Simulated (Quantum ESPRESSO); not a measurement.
# 1T-HfS₂, 2 layers, AA stacking: electron bands

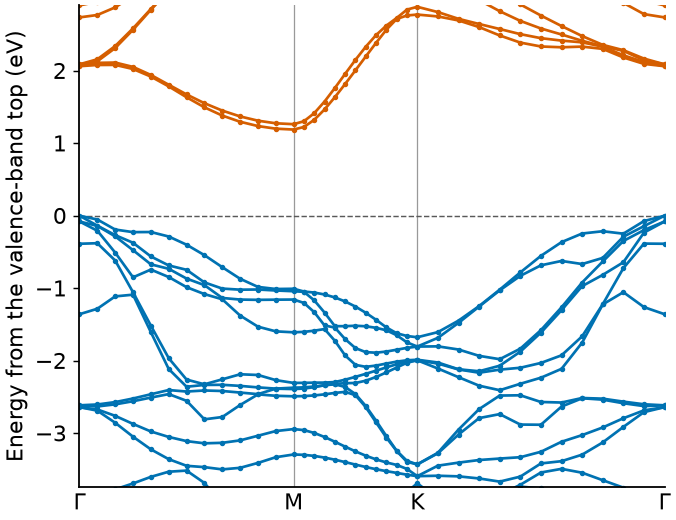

1T-HfS₂, 2 layers, AA stacking; a = 3.617 Å in the plane. These bands were calculated in Quantum ESPRESSO with the PBE functional. Dots are the computed points. Zero is the top of the valence band.

Along this path the valence-band top lies at Γ and the conduction-band bottom at M. The gap between them is 1.19 eV and indirect; the smallest vertical gap is 2.03 eV, between M and Γ (about 50 % of the way from M). Gaps from PBE tend to fall short of measured ones, often by a third or more. Spin–orbit coupling is left out.

Measured cost of this study's runs, whether or not they are used above (Quantum ESPRESSO's pw.x, PBE, HfS2, 6 atoms, cutoff 40 Ry), all on 4 MPI ranks of Arm Neoverse V1, shared host:

| run | k-mesh | wall time |
| --- | --- | --- |
| SCF | 12×12×1 | 55 s |
| bands at fixed density | – | 51 s |

Each time is that of one step. Some steps read the files of earlier runs, which need not all be listed here.

[This study's Quantum ESPRESSO runs used version 7.5.]
